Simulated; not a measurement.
Run report: GeH4ClO3F, molecular dynamics (part 1 of 3)

GeH4ClO3F, computed with RKS PBE0-D4/def2-SVP.

It belongs to a series of runs on one base structure; here: dynamics from the highest image of the converged band.

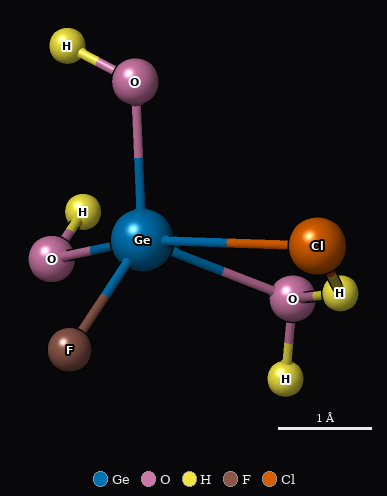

*The starting structure (ball-and-stick view, seen at a tilt). Sticks mark near contacts.*

Bond lengths as drawn: Cl–Ge 2.62 Å, Cl–H 1.54 Å, F–Ge 1.72 Å, Ge–O 1.75 to 1.88 Å and H–O 0.96 to 1.21 Å.

The input
```yaml
crystal:
  periodic: [false, false, false]
  atoms:
    - { symbol: Ge, position_ang: [0.136975, 0.060933, 0.06708] }
    - { symbol: O, position_ang: [-0.153586, 0.137303, 1.926966] }
    - { symbol: H, position_ang: [-1.090277, 0.095871, 2.174031] }
    - { symbol: O, position_ang: [1.757979, -0.340537, -0.450744] }
    - { symbol: H, position_ang: [1.708181, -1.135576, -0.999958] }
    - { symbol: F, position_ang: [-0.844522, 1.17868, -0.787926] }
    - { symbol: O, position_ang: [-0.828825, -1.390929, -0.237347] }
    - { symbol: H, position_ang: [-0.514672, -2.157468, 0.25478] }
    - { symbol: Cl, position_ang: [1.262061, 2.172991, 1.123123] }
    - { symbol: H, position_ang: [0.416688, 1.20543, 1.974997] }
basis:
  gaussian: { orbitals: def2-SVP }
hamiltonian:
  xc: pbe0
  dispersion: d4
md:
  timestep: 0.5
  n_steps: 200
  ensemble: nve
  temperature: 300.0
  initial_velocities: maxwell_boltzmann
  seed: 2993
```

Launch command:
```bash
dft run input.yaml --threads 4 --pin off --max-ram 5120MiB --backend cpu --events-out ev --progress --plain --runs-dir out
```

What the program printed
```
Engine: dft, aarch64-unknown-linux-gnu
Functional definition: PBE0
  parameter a = 0.25
  parameter kappa = 0.804
  parameter beta = 0.06672455060314922
  exchange = (1 - a)*pbe_x(kappa = kappa, mu = beta*pi^2/3) + a*exact_x
  correlation = pbe_c(beta = beta)
1281 factors; integrals over basis functions are off by at most 3.9e-4 eV
mean field evaluation 1: about -77918.1419 eV, gradient 7.8e1 eV
mean field evaluation 2: about -77906.0650 eV, gradient 1.2e2 eV
mean field evaluation 4: about -77928.2902 eV, gradient 3.0e0 eV
mean field evaluation 8: about -77928.3323 eV, gradient 4.2e-2 eV
mean field -77928.33232851 eV, -2863.8133913519 hartree, gradient 6.3e-5 eV, S^2 0.000000; 0 other end points of the search recorded, 0 dependent functions left out
the calculation of the forces begins
reference -77928.33235221 eV, -2863.8133922228 hartree; 43, 43 occupied and 83, 83 virtual orbitals, 1281 factors
md step     0: t =     0.00 fs  T =   300.0 K  F+E_penalty+E_count = -77928.53609148 eV  E_kin = 0.310224 eV  conserved = -77928.22586748 eV  (27 SCF iters)
these checks for a lower state are left out or cut short: starts, cluster_reference, orbital_swaps, neighbouring_geometries, increment
1281 factors; integrals over basis functions are off by at most 3.9e-4 eV
mean field evaluation 16: about -77928.2973 eV, gradient 1.2e0 eV
mean field -77928.32747671 eV, -2863.8132130514 hartree, gradient 1.4e-5 eV, S^2 0.000000; 0 other end points of the search recorded, 0 dependent functions left out
the calculation of the forces begins
reference -77928.32750044 eV, -2863.8132139237 hartree; 43, 43 occupied and 83, 83 virtual orbitals, 1281 factors
md step     1: t =     0.50 fs  T =   295.4 K  F+E_penalty+E_count = -77928.53113846 eV  E_kin = 0.305422 eV  conserved = -77928.22571636 eV  (31 SCF iters)
[... from here on the SCF iterations and repeated set-up lines of each step are left out, up to the last step ...]
md step     2: t =     1.00 fs  T =   283.4 K  F+E_penalty+E_count = -77928.51842362 eV  E_kin = 0.293042 eV  conserved = -77928.22538128 eV  (31 SCF iters)
md step     3: t =     1.50 fs  T =   268.9 K  F+E_penalty+E_count = -77928.50313268 eV  E_kin = 0.278106 eV  conserved = -77928.22502666 eV  (31 SCF iters)
md step     4: t =     2.00 fs  T =   257.3 K  F+E_penalty+E_count = -77928.49082450 eV  E_kin = 0.266027 eV  conserved = -77928.22479718 eV  (31 SCF iters)
md step     5: t =     2.50 fs  T =   251.8 K  F+E_penalty+E_count = -77928.48512117 eV  E_kin = 0.260345 eV  conserved = -77928.22477581 eV  (31 SCF iters)
md step     6: t =     3.00 fs  T =   252.8 K  F+E_penalty+E_count = -77928.48637034 eV  E_kin = 0.261404 eV  conserved = -77928.22496653 eV  (31 SCF iters)
md step     7: t =     3.50 fs  T =   257.5 K  F+E_penalty+E_count = -77928.49157806 eV  E_kin = 0.266284 eV  conserved = -77928.22529456 eV  (31 SCF iters)
md step     8: t =     4.00 fs  T =   261.1 K  F+E_penalty+E_count = -77928.49562202 eV  E_kin = 0.270002 eV  conserved = -77928.22562008 eV  (31 SCF iters)
md step     9: t =     4.50 fs  T =   258.9 K  F+E_penalty+E_count = -77928.49348368 eV  E_kin = 0.267705 eV  conserved = -77928.22577848 eV  (31 SCF iters)
md step    10: t =     5.00 fs  T =   248.7 K  F+E_penalty+E_count = -77928.48280331 eV  E_kin = 0.257146 eV  conserved = -77928.22565744 eV  (31 SCF iters)
md step    11: t =     5.50 fs  T =   232.3 K  F+E_penalty+E_count = -77928.46554837 eV  E_kin = 0.240265 eV  conserved = -77928.22528325 eV  (31 SCF iters)
md step    12: t =     6.00 fs  T =   215.3 K  F+E_penalty+E_count = -77928.44751085 eV  E_kin = 0.222662 eV  conserved = -77928.22484929 eV  (31 SCF iters)
md step    13: t =     6.50 fs  T =   203.8 K  F+E_penalty+E_count = -77928.43531315 eV  E_kin = 0.210696 eV  conserved = -77928.22461749 eV  (31 SCF iters)
md step    14: t =     7.00 fs  T =   200.9 K  F+E_penalty+E_count = -77928.43246083 eV  E_kin = 0.207726 eV  conserved = -77928.22473501 eV  (31 SCF iters)
md step    15: t =     7.50 fs  T =   205.1 K  F+E_penalty+E_count = -77928.43715706 eV  E_kin = 0.212039 eV  conserved = -77928.22511848 eV  (31 SCF iters)
md step    16: t =     8.00 fs  T =   210.8 K  F+E_penalty+E_count = -77928.44353920 eV  E_kin = 0.218016 eV  conserved = -77928.22552280 eV  (31 SCF iters)
md step    17: t =     8.50 fs  T =   212.4 K  F+E_penalty+E_count = -77928.44535539 eV  E_kin = 0.219634 eV  conserved = -77928.22572125 eV  (29 SCF iters)
md step    18: t =     9.00 fs  T =   206.8 K  F+E_penalty+E_count = -77928.43944267 eV  E_kin = 0.213807 eV  conserved = -77928.22563553 eV  (31 SCF iters)
md step    19: t =     9.50 fs  T =   195.0 K  F+E_penalty+E_count = -77928.42701603 eV  E_kin = 0.201675 eV  conserved = -77928.22534063 eV  (32 SCF iters)
md step    20: t =    10.00 fs  T =   181.4 K  F+E_penalty+E_count = -77928.41259387 eV  E_kin = 0.187604 eV  conserved = -77928.22498993 eV  (32 SCF iters)
md step    21: t =    10.50 fs  T =   171.1 K  F+E_penalty+E_count = -77928.40164037 eV  E_kin = 0.176907 eV  conserved = -77928.22473368 eV  (31 SCF iters)
md step    22: t =    11.00 fs  T =   167.8 K  F+E_penalty+E_count = -77928.39818465 eV  E_kin = 0.173516 eV  conserved = -77928.22466895 eV  (31 SCF iters)
md step    23: t =    11.50 fs  T =   172.6 K  F+E_penalty+E_count = -77928.40325549 eV  E_kin = 0.178437 eV  conserved = -77928.22481846 eV  (32 SCF iters)
md step    24: t =    12.00 fs  T =   183.1 K  F+E_penalty+E_count = -77928.41451512 eV  E_kin = 0.189389 eV  conserved = -77928.22512622 eV  (31 SCF iters)
md step    25: t =    12.50 fs  T =   195.1 K  F+E_penalty+E_count = -77928.42717075 eV  E_kin = 0.201703 eV  conserved = -77928.22546725 eV  (32 SCF iters)
md step    26: t =    13.00 fs  T =   203.4 K  F+E_penalty+E_count = -77928.43597608 eV  E_kin = 0.210295 eV  conserved = -77928.22568132 eV  (31 SCF iters)
md step    27: t =    13.50 fs  T =   205.1 K  F+E_penalty+E_count = -77928.43773771 eV  E_kin = 0.212097 eV  conserved = -77928.22564054 eV  (31 SCF iters)
md step    28: t =    14.00 fs  T =   201.0 K  F+E_penalty+E_count = -77928.43323656 eV  E_kin = 0.207900 eV  conserved = -77928.22533657 eV  (31 SCF iters)
md step    29: t =    14.50 fs  T =   195.7 K  F+E_penalty+E_count = -77928.42726027 eV  E_kin = 0.202334 eV  conserved = -77928.22492600 eV  (31 SCF iters)
md step    30: t =    15.00 fs  T =   194.8 K  F+E_penalty+E_count = -77928.42614779 eV  E_kin = 0.201484 eV  conserved = -77928.22466360 eV  (30 SCF iters)
md step    31: t =    15.50 fs  T =   202.3 K  F+E_penalty+E_count = -77928.43393121 eV  E_kin = 0.209198 eV  conserved = -77928.22473338 eV  (32 SCF iters)
md step    32: t =    16.00 fs  T =   217.1 K  F+E_penalty+E_count = -77928.44959712 eV  E_kin = 0.224489 eV  conserved = -77928.22510818 eV  (32 SCF iters)
md step    33: t =    16.50 fs  T =   234.0 K  F+E_penalty+E_count = -77928.46750142 eV  E_kin = 0.241929 eV  conserved = -77928.22557276 eV  (31 SCF iters)
md step    34: t =    17.00 fs  T =   246.3 K  F+E_penalty+E_count = -77928.48060519 eV  E_kin = 0.254721 eV  conserved = -77928.22588451 eV  (31 SCF iters)
md step    35: t =    17.50 fs  T =   249.7 K  F+E_penalty+E_count = -77928.48418090 eV  E_kin = 0.258259 eV  conserved = -77928.22592167 eV  (31 SCF iters)
md step    36: t =    18.00 fs  T =   243.7 K  F+E_penalty+E_count = -77928.47775176 eV  E_kin = 0.252034 eV  conserved = -77928.22571745 eV  (28 SCF iters)
md step    37: t =    18.50 fs  T =   231.4 K  F+E_penalty+E_count = -77928.46466903 eV  E_kin = 0.239271 eV  conserved = -77928.22539755 eV  (32 SCF iters)
md step    38: t =    19.00 fs  T =   217.7 K  F+E_penalty+E_count = -77928.45017974 eV  E_kin = 0.225079 eV  conserved = -77928.22510094 eV  (31 SCF iters)
md step    39: t =    19.50 fs  T =   207.2 K  F+E_penalty+E_count = -77928.43920974 eV  E_kin = 0.214283 eV  conserved = -77928.22492681 eV  (32 SCF iters)
md step    40: t =    20.00 fs  T =   202.9 K  F+E_penalty+E_count = -77928.43472347 eV  E_kin = 0.209806 eV  conserved = -77928.22491742 eV  (31 SCF iters)
md step    41: t =    20.50 fs  T =   205.0 K  F+E_penalty+E_count = -77928.43700895 eV  E_kin = 0.211951 eV  conserved = -77928.22505766 eV  (31 SCF iters)
md step    42: t =    21.00 fs  T =   211.5 K  F+E_penalty+E_count = -77928.44393727 eV  E_kin = 0.218658 eV  conserved = -77928.22527903 eV  (31 SCF iters)
md step    43: t =    21.50 fs  T =   219.2 K  F+E_penalty+E_count = -77928.45211549 eV  E_kin = 0.226644 eV  conserved = -77928.22547169 eV  (31 SCF iters)
md step    44: t =    22.00 fs  T =   225.5 K  F+E_penalty+E_count = -77928.45866389 eV  E_kin = 0.233140 eV  conserved = -77928.22552379 eV  (31 SCF iters)
md step    45: t =    22.50 fs  T =   229.7 K  F+E_penalty+E_count = -77928.46292644 eV  E_kin = 0.237531 eV  conserved = -77928.22539537 eV  (31 SCF iters)
md step    46: t =    23.00 fs  T =   233.9 K  F+E_penalty+E_count = -77928.46699761 eV  E_kin = 0.241820 eV  conserved = -77928.22517726 eV  (32 SCF iters)
md step    47: t =    23.50 fs  T =   241.0 K  F+E_penalty+E_count = -77928.47424482 eV  E_kin = 0.249183 eV  conserved = -77928.22506171 eV  (31 SCF iters)
md step    48: t =    24.00 fs  T =   252.6 K  F+E_penalty+E_count = -77928.48638104 eV  E_kin = 0.261181 eV  conserved = -77928.22519965 eV  (31 SCF iters)
md step    49: t =    24.50 fs  T =   266.6 K  F+E_penalty+E_count = -77928.50121598 eV  E_kin = 0.275653 eV  conserved = -77928.22556300 eV  (31 SCF iters)
md step    50: t =    25.00 fs  T =   277.7 K  F+E_penalty+E_count = -77928.51311887 eV  E_kin = 0.287174 eV  conserved = -77928.22594456 eV  (31 SCF iters)
md step    51: t =    25.50 fs  T =   280.5 K  F+E_penalty+E_count = -77928.51613921 eV  E_kin = 0.290028 eV  conserved = -77928.22611163 eV  (32 SCF iters)
md step    52: t =    26.00 fs  T =   272.3 K  F+E_penalty+E_count = -77928.50756616 eV  E_kin = 0.281607 eV  conserved = -77928.22595956 eV  (31 SCF iters)
md step    53: t =    26.50 fs  T =   255.4 K  F+E_penalty+E_count = -77928.48961493 eV  E_kin = 0.264065 eV  conserved = -77928.22555032 eV  (31 SCF iters)
md step    54: t =    27.00 fs  T =   235.5 K  F+E_penalty+E_count = -77928.46855617 eV  E_kin = 0.243505 eV  conserved = -77928.22505075 eV  (28 SCF iters)
md step    55: t =    27.50 fs  T =   220.0 K  F+E_penalty+E_count = -77928.45216716 eV  E_kin = 0.227526 eV  conserved = -77928.22464134 eV  (31 SCF iters)
md step    56: t =    28.00 fs  T =   215.1 K  F+E_penalty+E_count = -77928.44688323 eV  E_kin = 0.222430 eV  conserved = -77928.22445328 eV  (31 SCF iters)
md step    57: t =    28.50 fs  T =   223.5 K  F+E_penalty+E_count = -77928.45568284 eV  E_kin = 0.231142 eV  conserved = -77928.22454081 eV  (31 SCF iters)
md step    58: t =    29.00 fs  T =   244.0 K  F+E_penalty+E_count = -77928.47721157 eV  E_kin = 0.252338 eV  conserved = -77928.22487334 eV  (31 SCF iters)
md step    59: t =    29.50 fs  T =   271.7 K  F+E_penalty+E_count = -77928.50628106 eV  E_kin = 0.280937 eV  conserved = -77928.22534416 eV  (31 SCF iters)
md step    60: t =    30.00 fs  T =   299.6 K  F+E_penalty+E_count = -77928.53560351 eV  E_kin = 0.309808 eV  conserved = -77928.22579563 eV  (31 SCF iters)
md step    61: t =    30.50 fs  T =   321.3 K  F+E_penalty+E_count = -77928.55830521 eV  E_kin = 0.332232 eV  conserved = -77928.22607303 eV  (31 SCF iters)
md step    62: t =    31.00 fs  T =   332.9 K  F+E_penalty+E_count = -77928.57033151 eV  E_kin = 0.344232 eV  conserved = -77928.22609978 eV  (31 SCF iters)
md step    63: t =    31.50 fs  T =   334.3 K  F+E_penalty+E_count = -77928.57160435 eV  E_kin = 0.345669 eV  conserved = -77928.22593538 eV  (31 SCF iters)
md step    64: t =    32.00 fs  T =   328.3 K  F+E_penalty+E_count = -77928.56517288 eV  E_kin = 0.339466 eV  conserved = -77928.22570708 eV  (30 SCF iters)
md step    65: t =    32.50 fs  T =   318.6 K  F+E_penalty+E_count = -77928.55504508 eV  E_kin = 0.329499 eV  conserved = -77928.22554574 eV  (30 SCF iters)
md step    66: t =    33.00 fs  T =   308.3 K  F+E_penalty+E_count = -77928.54426074 eV  E_kin = 0.318807 eV  conserved = -77928.22545405 eV  (31 SCF iters)
md step    67: t =    33.50 fs  T =   299.2 K  F+E_penalty+E_count = -77928.53471292 eV  E_kin = 0.309355 eV  conserved = -77928.22535765 eV  (31 SCF iters)
md step    68: t =    34.00 fs  T =   292.9 K  F+E_penalty+E_count = -77928.52811825 eV  E_kin = 0.302885 eV  conserved = -77928.22523287 eV  (31 SCF iters)
md step    69: t =    34.50 fs  T =   291.3 K  F+E_penalty+E_count = -77928.52636904 eV  E_kin = 0.301214 eV  conserved = -77928.22515456 eV  (31 SCF iters)
md step    70: t =    35.00 fs  T =   295.3 K  F+E_penalty+E_count = -77928.53055761 eV  E_kin = 0.305353 eV  conserved = -77928.22520448 eV  (31 SCF iters)
md step    71: t =    35.50 fs  T =   304.1 K  F+E_penalty+E_count = -77928.53986210 eV  E_kin = 0.314490 eV  conserved = -77928.22537255 eV  (31 SCF iters)
md step    72: t =    36.00 fs  T =   315.3 K  F+E_penalty+E_count = -77928.55165493 eV  E_kin = 0.326082 eV  conserved = -77928.22557257 eV  (31 SCF iters)
md step    73: t =    36.50 fs  T =   325.9 K  F+E_penalty+E_count = -77928.56268792 eV  E_kin = 0.336958 eV  conserved = -77928.22573007 eV  (28 SCF iters)
md step    74: t =    37.00 fs  T =   333.0 K  F+E_penalty+E_count = -77928.57017964 eV  E_kin = 0.344348 eV  conserved = -77928.22583200 eV  (31 SCF iters)
md step    75: t =    37.50 fs  T =   334.8 K  F+E_penalty+E_count = -77928.57210742 eV  E_kin = 0.346209 eV  conserved = -77928.22589807 eV  (31 SCF iters)
md step    76: t =    38.00 fs  T =   329.9 K  F+E_penalty+E_count = -77928.56706113 eV  E_kin = 0.341136 eV  conserved = -77928.22592518 eV  (31 SCF iters)
md step    77: t =    38.50 fs  T =   317.7 K  F+E_penalty+E_count = -77928.55443039 eV  E_kin = 0.328571 eV  conserved = -77928.22585898 eV  (31 SCF iters)
md step    78: t =    39.00 fs  T =   299.4 K  F+E_penalty+E_count = -77928.53527613 eV  E_kin = 0.309649 eV  conserved = -77928.22562680 eV  (31 SCF iters)
md step    79: t =    39.50 fs  T =   278.7 K  F+E_penalty+E_count = -77928.51337783 eV  E_kin = 0.288165 eV  conserved = -77928.22521318 eV  (31 SCF iters)
md step    80: t =    40.00 fs  T =   261.7 K  F+E_penalty+E_count = -77928.49532173 eV  E_kin = 0.270593 eV  conserved = -77928.22472859 eV  (31 SCF iters)
md step    81: t =    40.50 fs  T =   255.6 K  F+E_penalty+E_count = -77928.48867252 eV  E_kin = 0.264276 eV  conserved = -77928.22439661 eV  (31 SCF iters)
md step    82: t =    41.00 fs  T =   265.1 K  F+E_penalty+E_count = -77928.49851635 eV  E_kin = 0.274085 eV  conserved = -77928.22443138 eV  (31 SCF iters)
md step    83: t =    41.50 fs  T =   289.5 K  F+E_penalty+E_count = -77928.52424273 eV  E_kin = 0.299358 eV  conserved = -77928.22488427 eV  (31 SCF iters)
md step    84: t =    42.00 fs  T =   322.3 K  F+E_penalty+E_count = -77928.55882608 eV  E_kin = 0.333234 eV  conserved = -77928.22559185 eV  (31 SCF iters)
md step    85: t =    42.50 fs  T =   353.0 K  F+E_penalty+E_count = -77928.59135306 eV  E_kin = 0.365081 eV  conserved = -77928.22627255 eV  (31 SCF iters)
md step    86: t =    43.00 fs  T =   372.0 K  F+E_penalty+E_count = -77928.61138642 eV  E_kin = 0.384713 eV  conserved = -77928.22667376 eV  (31 SCF iters)
md step    87: t =    43.50 fs  T =   373.6 K  F+E_penalty+E_count = -77928.61294367 eV  E_kin = 0.386285 eV  conserved = -77928.22665875 eV  (31 SCF iters)
md step    88: t =    44.00 fs  T =   358.2 K  F+E_penalty+E_count = -77928.59667217 eV  E_kin = 0.370450 eV  conserved = -77928.22622223 eV  (31 SCF iters)
md step    89: t =    44.50 fs  T =   333.0 K  F+E_penalty+E_count = -77928.56986626 eV  E_kin = 0.344376 eV  conserved = -77928.22548978 eV  (31 SCF iters)
md step    90: t =    45.00 fs  T =   309.1 K  F+E_penalty+E_count = -77928.54432246 eV  E_kin = 0.319601 eV  conserved = -77928.22472190 eV  (31 SCF iters)
md step    91: t =    45.50 fs  T =   297.7 K  F+E_penalty+E_count = -77928.53213806 eV  E_kin = 0.307879 eV  conserved = -77928.22425873 eV  (31 SCF iters)
md step    92: t =    46.00 fs  T =   305.7 K  F+E_penalty+E_count = -77928.54047302 eV  E_kin = 0.316117 eV  conserved = -77928.22435607 eV  (28 SCF iters)
md step    93: t =    46.50 fs  T =   331.5 K  F+E_penalty+E_count = -77928.56776981 eV  E_kin = 0.342772 eV  conserved = -77928.22499740 eV  (31 SCF iters)
md step    94: t =    47.00 fs  T =   365.8 K  F+E_penalty+E_count = -77928.60411074 eV  E_kin = 0.378249 eV  conserved = -77928.22586172 eV  (31 SCF iters)
md step    95: t =    47.50 fs  T =   396.1 K  F+E_penalty+E_count = -77928.63608729 eV  E_kin = 0.409575 eV  conserved = -77928.22651271 eV  (31 SCF iters)
md step    96: t =    48.00 fs  T =   412.7 K  F+E_penalty+E_count = -77928.65339804 eV  E_kin = 0.426736 eV  conserved = -77928.22666209 eV  (31 SCF iters, 3 dispersion substeps)
md step    97: t =    48.50 fs  T =   412.9 K  F+E_penalty+E_count = -77928.65326610 eV  E_kin = 0.426947 eV  conserved = -77928.22631889 eV  (31 SCF iters, 3 dispersion substeps)
md step    98: t =    49.00 fs  T =   401.0 K  F+E_penalty+E_count = -77928.64041116 eV  E_kin = 0.414666 eV  conserved = -77928.22574518 eV  (31 SCF iters, 3 dispersion substeps)
md step    99: t =    49.50 fs  T =   384.8 K  F+E_penalty+E_count = -77928.62318658 eV  E_kin = 0.397918 eV  conserved = -77928.22526810 eV  (31 SCF iters, 3 dispersion substeps)
md step   100: t =    50.00 fs  T =   371.0 K  F+E_penalty+E_count = -77928.60867939 eV  E_kin = 0.383604 eV  conserved = -77928.22507515 eV  (31 SCF iters, 3 dispersion substeps)
md step   101: t =    50.50 fs  T =   362.4 K  F+E_penalty+E_count = -77928.59983975 eV  E_kin = 0.374710 eV  conserved = -77928.22512973 eV  (31 SCF iters, 3 dispersion substeps)
md step   102: t =    51.00 fs  T =   358.5 K  F+E_penalty+E_count = -77928.59592493 eV  E_kin = 0.370670 eV  conserved = -77928.22525500 eV  (31 SCF iters, 3 dispersion substeps)
md step   103: t =    51.50 fs  T =   357.6 K  F+E_penalty+E_count = -77928.59507423 eV  E_kin = 0.369781 eV  conserved = -77928.22529339 eV  (31 SCF iters, 3 dispersion substeps)
md step   104: t =    52.00 fs  T =   359.2 K  F+E_penalty+E_count = -77928.59667380 eV  E_kin = 0.371464 eV  conserved = -77928.22521013 eV  (31 SCF iters, 3 dispersion substeps)
md step   105: t =    52.50 fs  T =   364.4 K  F+E_penalty+E_count = -77928.60193216 eV  E_kin = 0.376844 eV  conserved = -77928.22508863 eV  (31 SCF iters, 3 dispersion substeps)
md step   106: t =    53.00 fs  T =   374.8 K  F+E_penalty+E_count = -77928.61265767 eV  E_kin = 0.387598 eV  conserved = -77928.22506003 eV  (31 SCF iters, 3 dispersion substeps)
md step   107: t =    53.50 fs  T =   390.7 K  F+E_penalty+E_count = -77928.62928142 eV  E_kin = 0.404059 eV  conserved = -77928.22522249 eV  (31 SCF iters, 3 dispersion substeps)
md step   108: t =    54.00 fs  T =   409.8 K  F+E_penalty+E_count = -77928.64936840 eV  E_kin = 0.423784 eV  conserved = -77928.22558489 eV  (31 SCF iters, 3 dispersion substeps)
md step   109: t =    54.50 fs  T =   426.9 K  F+E_penalty+E_count = -77928.66752295 eV  E_kin = 0.441482 eV  conserved = -77928.22604112 eV  (31 SCF iters, 3 dispersion substeps)
md step   110: t =    55.00 fs  T =   435.8 K  F+E_penalty+E_count = -77928.67706716 eV  E_kin = 0.450679 eV  conserved = -77928.22638860 eV  (31 SCF iters, 3 dispersion substeps)
```

Cost: the PBE0-D4/def2-SVP dynamics run behind this (10 atoms in its input) took 8 min of wall time on 4 threads of Arm Neoverse V1, with a peak memory of 0.35 GiB. The host was shared, so the time is rough. The program was a development build.
